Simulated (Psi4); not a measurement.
## Single-point calculation, with input and output: BH2Cl

The run: single-point calculation of BH2Cl. Method and program: CEPA(0)/cc-pVDZ, RHF (Psi4 1.11).

The geometry comes from this level: PBE0-D4/def2-TZVP.

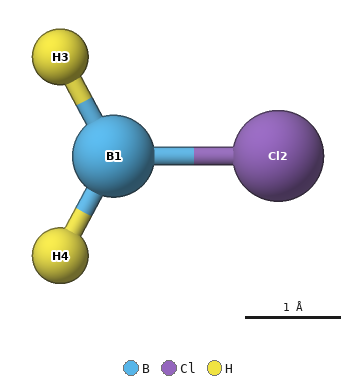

Fig. 1: The input geometry (ball-and-stick view, seen on its broad side; atoms are numbered from 1 in the order of the input). Bond lengths as drawn: B–Cl 1.73 Å and B–H 1.19 Å.

Input file (input.json)
```
{
 "schema_name": "qcschema_input",
 "schema_version": 1,
 "molecule": {
  "schema_name": "qcschema_molecule",
  "schema_version": 2,
  "symbols": ["B", "Cl", "H", "H"],
  "geometry": [-0.22053104, 0.04100706, -0.14229638, 2.57947616, -0.74700874, 1.36287048, -2.09041504, -1.05730177, 0.45429016, -0.16365028, 1.64935296, -1.7132257],
  "molecular_charge": 0,
  "molecular_multiplicity": 1,
  "fix_symmetry": "c1"
 },
 "driver": "energy",
 "model": {
  "method": "cepa(0)",
  "basis": "cc-pVDZ"
 },
 "keywords": {}
}
```

Run as:
```bash
psi4 --qcschema input.json -n 1 --memory 1600MB
```

The program's output
```
Psi4 1.11 release

   => Loading Basis Set <=

    Name: CC-PVDZ
    Role: ORBITAL
    Keyword: BASIS

         ---------------------------------------------------------
                                   SCF
                              RHF Reference
                        1 Threads,   1525 MiB Core
         ---------------------------------------------------------

  ==> Geometry <==

    Molecular point group: c1
    Full point group: C1

    Geometry (in Bohr), charge = 0, multiplicity = 1:

       Center              X                  Y                   Z               Mass
    ------------   -----------------  -----------------  -----------------  -----------------
         B           -2.002046785356     0.563447272923    -1.076221979113    11.009305360000
         CL           0.797960414644    -0.224568527077     0.428944880887    34.968852682000
         H           -3.871930785356    -0.534861557077    -0.479635439113     1.007825032230
         H           -1.945166025356     2.171793172923    -2.647151299113     1.007825032230

  Running in c1 symmetry.

  Rotational constants: A =      7.59155  B =      0.52730  C =      0.49305 [cm^-1]
  Rotational constants: A = 227588.80122  B =  15807.98984  C =  14781.30193 [MHz]
  Nuclear repulsion =   37.783015980830257

  Charge       = 0
  Multiplicity = 1
  Electrons    = 24
  Nalpha       = 12
  Nbeta        = 12

  ==> Algorithm <==

  SCF Algorithm Type is PK.
  DIIS enabled.
  MOM disabled.
  Fractional occupation disabled.
  Guess Type is SAD.
  Energy threshold   = 1.00e-08
  Density threshold  = 1.00e-08
  Integral threshold = 1.00e-12

  ==> Primary Basis <==

  Basis Set: CC-PVDZ
    Blend: CC-PVDZ
    Number of shells: 20
    Number of basis functions: 42
    Number of Cartesian functions: 44
    Spherical Harmonics?: true
    Max angular momentum: 2

  ==> Integral Setup <==

  Using in-core PK algorithm.
   Calculation information:
      Number of atoms:                   4
      Number of AO shells:              20
      Number of primitives:             82
      Number of atomic orbitals:        44
      Number of basis functions:        42

      Integral cutoff                 1.00e-12
      Number of threads:                 1

  Performing in-core PK
  Using 816312 doubles for integral storage.
  We computed 22155 shell quartets total.
  Whereas there are 22155 unique shell quartets.

  ==> DiskJK: Disk-Based J/K Matrices <==

    J tasked:                  Yes
    K tasked:                  Yes
    wK tasked:                  No
    Memory [MiB]:             1144
    Schwarz Cutoff:          1E-12

  Minimum eigenvalue in the overlap matrix is 1.5071905975E-02.
  Reciprocal condition number of the overlap matrix is 3.8606691941E-03.
    Using symmetric orthogonalization.

  ==> Pre-Iterations <==

  SCF Guess: Superposition of Atomic Densities via on-the-fly atomic UHF (no occupation information).

   -------------------------
    Irrep   Nso     Nmo
   -------------------------
     A         42      42
   -------------------------
    Total      42      42
   -------------------------

  ==> Iterations <==

                        Total Energy        Delta E     RMS |[F,P]|

   @RHF iter SAD:  -484.86230090516221   -4.84862e+02   0.00000e+00
   @RHF iter   1:  -485.36485078447197   -5.02550e-01   2.35237e-03 ADIIS/DIIS
   @RHF iter   2:  -485.37333129602723   -8.48051e-03   6.58947e-04 ADIIS/DIIS
   @RHF iter   3:  -485.37426713917284   -9.35843e-04   2.87648e-04 ADIIS/DIIS
   @RHF iter   4:  -485.37442051123679   -1.53372e-04   6.02161e-05 DIIS
   @RHF iter   5:  -485.37443444124972   -1.39300e-05   1.91919e-05 DIIS
   @RHF iter   6:  -485.37443573630128   -1.29505e-06   4.47693e-06 DIIS
   @RHF iter   7:  -485.37443579254295   -5.62417e-08   6.56896e-07 DIIS
   @RHF iter   8:  -485.37443579349127   -9.48319e-10   9.22326e-08 DIIS
   @RHF iter   9:  -485.37443579351242   -2.11458e-11   1.13928e-08 DIIS
   @RHF iter  10:  -485.37443579351230    1.13687e-13   2.34513e-09 DIIS
  Energy and wave function converged.

  ==> Post-Iterations <==

    Orbital Energies [Eh]
    ---------------------

    Doubly Occupied:

       1A   -104.834244     2A    -10.563309     3A     -8.030392
       4A     -8.028301     5A     -8.027534     6A     -7.673721
       7A     -1.118571     8A     -0.706818     9A     -0.565195
      10A     -0.542043    11A     -0.486233    12A     -0.437041

    Virtual:

      13A      0.073774    14A      0.221248    15A      0.247158
      16A      0.313438    17A      0.390568    18A      0.423669
      19A      0.460041    20A      0.471719    21A      0.659858
      22A      0.684705    23A      0.741347    24A      0.790663
      25A      0.793228    26A      0.813318    27A      0.896836
      28A      0.948596    29A      1.013622    30A      1.063554
      31A      1.123943    32A      1.221887    33A      1.328282
      34A      1.393342    35A      1.413264    36A      1.610437
      37A      1.815552    38A      1.955459    39A      2.041629
      40A      2.243067    41A      2.572421    42A      2.593039

    Final Occupation by Irrep:
              A
    DOCC [    12 ]
    NA   [    12 ]
    NB   [    12 ]

  @RHF Final Energy:  -485.37443579351230

   => Energetics <=

    Nuclear Repulsion Energy =             37.7830159808302568
    One-Electron Energy =                -744.2880991135336899
    Two-Electron Energy =                 221.1306473391911709
    Total Energy =                       -485.3744357935123048

Computation Completed

Properties will be evaluated at   0.000000,   0.000000,   0.000000 [a0]

Properties computed using the SCF density matrix

 Multipole Moments:

 ------------------------------------------------------------------------------------
     Multipole            Electronic (a.u.)      Nuclear  (a.u.)        Total (a.u.)
 ------------------------------------------------------------------------------------

 L = 1.  Multiply by 2.5417464519 to convert [e a0] to [Debye]
 Dipole X            :          1.9451102           -2.2620037           -0.3168935
 Dipole Y            :         -0.5472717            0.6365030            0.0892313
 Dipole Z            :          1.0454312           -1.2158337           -0.1704025
 Magnitude           :                                                    0.3707030

 ------------------------------------------------------------------------------------

	total time  =          2 seconds =       0.03 minutes
 MINTS: Wrapper to libmints.

   Calculation information:
      Number of threads:                 1
      Number of atoms:                   4
      Number of AO shells:              20
      Number of SO shells:              20
      Number of primitives:             82
      Number of atomic orbitals:        44
      Number of basis functions:        42

      Number of irreps:                  1
      Integral cutoff                 1.00e-12
      Number of functions per irrep: [  42 ]

 OEINTS: Overlap, kinetic, potential, dipole, and quadrupole integrals
         stored in file 35.

      Computing two-electron integrals...done
      Computed 390494 non-zero two-electron integrals.
        Stored in file 33.

        ==> Transform all two-electron integrals <==

	Presorting SO-basis two-electron integrals.
	Sorting File: SO Ints (nn|nn) nbuckets = 1
	Constructing frozen core operators
	Starting first half-transformation.
	Sorting half-transformed integrals.
	First half integral transformation complete.
	Starting second half-transformation.
	Two-electron integral transformation complete.

	total time  =          0 seconds =       0.00 minutes

        **********************************************************
        *                                                        *
        *                   CCSD Integral Sort                   *
        *                                                        *
        **********************************************************

        CC integral sort will use                      9.90 mb

        Number of (ab|cd) temporary files:                2
        Number of (ab|ci) temporary files:                3
        Starting temporary file number:                 270

        Initial sort........done.

        Sort (IJ|KL)........done.
        Sort (IJ|KA) 1/2....done.
        Sort (IJ|KA) 2/2....done.
        Sort (IA|JB)........done.
        Sort (IJ|AB)........done.
        Sort (IA|BC) 1/3....done.
        Sort (IA|BC) 2/3....done.
        Sort (IA|BC) 3/3....done.
        Sort (AB|CD) 1/2....done.
        Sort (AB|CD) 2/2....done.

	total time  =          0 seconds =       0.00 minutes

        *******************************************************
        *                                                     *
        *                       CEPA(0)                       *
        *        Coupled Electron Pair Approximation          *
        *                  (Linearized CCSD)                  *
        *                                                     *
        *                                                     *
        *******************************************************

  ==> Input parameters <==

        Freeze core orbitals?                  no
        Use frozen natural orbitals?           no
        r_convergence:                  1.000e-07
        e_convergence:                  1.000e-06
        Number of DIIS vectors:                 8
        Number of frozen core orbitals:         0
        Number of active occupied orbitals:    12
        Number of active virtual orbitals:     30
        Number of frozen virtual orbitals:      0

  ==> Memory <==

        available memory =                           1525.88 mb
        minimum memory requirements for QCISD =         2.99 mb
        (T) algorithm:                                  2.44 mb (low-memory)
        memory requirements for QCISD(T) =              2.44 mb

  ==> Define tiling <==

        v(ab,cd) diagrams will be evaluated in   1 blocks.
        v(ab,ci) diagrams will be evaluated in   1 blocks over ov2.
        v(ab,ci) diagrams will be evaluated in   1 blocks over ov.

  Allocate cpu memory (     5.46 mb).....done.
  Initialize cpu memory..................done.

  Begin CEPA(0) iterations

   Iter  DIIS          Energy       d(Energy)          |d(T)|     time
      0   0 1   -0.2301343626   -0.2301343626    0.2560915405        0
      1   1 1   -0.2540914359   -0.0239570733    0.0537122094        0
      2   2 1   -0.2632914287   -0.0091999929    0.0200758418        0
      3   3 1   -0.2647861614   -0.0014947327    0.0095153232        0
      4   4 1   -0.2650160656   -0.0002299041    0.0050975676        0
      5   5 1   -0.2651382380   -0.0001221725    0.0018526485        0
      6   6 1   -0.2651547836   -0.0000165456    0.0004273810        0
      7   7 1   -0.2651555936   -0.0000008100    0.0001296267        0
      8   8 1   -0.2651556606   -0.0000000670    0.0000418759        0
      9   8 2   -0.2651556669   -0.0000000064    0.0000118972        0
     10   8 3   -0.2651556674   -0.0000000005    0.0000037736        0
     11   8 4   -0.2651556675   -0.0000000000    0.0000013714        0
     12   8 5   -0.2651556675   -0.0000000000    0.0000004406        0
     13   8 6   -0.2651556675   -0.0000000000    0.0000001500        0
     14   8 7   -0.2651556675   -0.0000000000    0.0000000497        0

  CEPA(0) iterations converged!

  CEPA(0) variational energy:      -0.265155667472
  CEPA(0) transition energy:       -0.265155668189

        OS SCS-MP2 correlation energy:          -0.212075894376
        SS SCS-MP2 correlation energy:          -0.017801483541
        SCS-MP2 correlation energy:             -0.229877377916
      * SCS-MP2 total energy:                 -485.604313171429

        OS MP2 correlation energy:              -0.176729911980
        SS MP2 correlation energy:              -0.053404450622
        MP2 correlation energy:                 -0.230134362602
      * MP2 total energy:                     -485.604570156114

        OS CEPA(0) correlation energy:          -0.212304897870
        SS CEPA(0) correlation energy:          -0.052850770319
        CEPA(0) correlation energy:             -0.265155667472
      * CEPA(0) total energy:                 -485.639591460985

  Total time for CEPA(0) iterations:       0.24 s (user)
                                        0.21 s (system)
                                           0 s (total)

  Time per iteration:                   0.02 s (user)
                                        0.02 s (system)
                                        0.00 s (total)

	total time  =          0 seconds =       0.00 minutes

    Psi4 run time: 0:00:02.82
```

File result.json
```
{
 "driver": "energy",
 "model": {
  "method": "cepa(0)",
  "basis": "cc-pVDZ"
 },
 "success": true,
 "return_result": -485.63959146098466,
 "properties": {
  "calcinfo_nbasis": 42,
  "calcinfo_nmo": 42,
  "calcinfo_nalpha": 12,
  "calcinfo_nbeta": 12,
  "calcinfo_natom": 4,
  "nuclear_repulsion_energy": 37.78301598083026,
  "return_energy": -485.63959146098466,
  "scf_one_electron_energy": -744.2880991135337,
  "scf_two_electron_energy": 221.13064733919117,
  "scf_dipole_moment": [-0.3168934667479899, 0.08923130419197434, -0.17040246183041496],
  "scf_total_energy": -485.3744357935123,
  "scf_iterations": 10,
  "mp2_same_spin_correlation_energy": -0.053404450621637886,
  "mp2_opposite_spin_correlation_energy": -0.1767299119799383,
  "mp2_singles_energy": 0.0,
  "mp2_doubles_energy": -0.23013436260157616,
  "mp2_correlation_energy": -0.23013436260157616,
  "mp2_total_energy": -485.6045701561139
 }
}
```

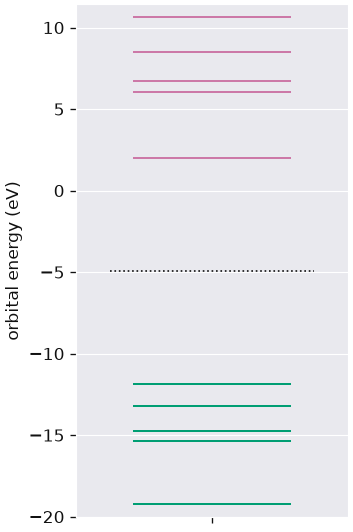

Fig. 2: Orbital energies near the frontier (SCF reference); the dotted line parts filled from empty levels, and levels within 0.02 eV of each other stand side by side. Highest filled −11.89 eV, lowest empty 2.01 eV, 13.90 eV apart.

Key numbers

```tsv
quantity	value
outcome	converged
total energy	−485.639591 hartree
SCF energy	−485.374436 hartree
MP2 energy	−485.604570 hartree
correlation energy	−0.265156 hartree
basis functions	42
HOMO of the SCF reference	−11.89 eV
LUMO of the SCF reference	2.01 eV
hardware	1 thread of Intel Xeon @ 2.50GHz (Skylake/Cascade Lake), 64 GiB of memory available, shared host
wall time	4.2 s
peak memory	0.29 GiB
```
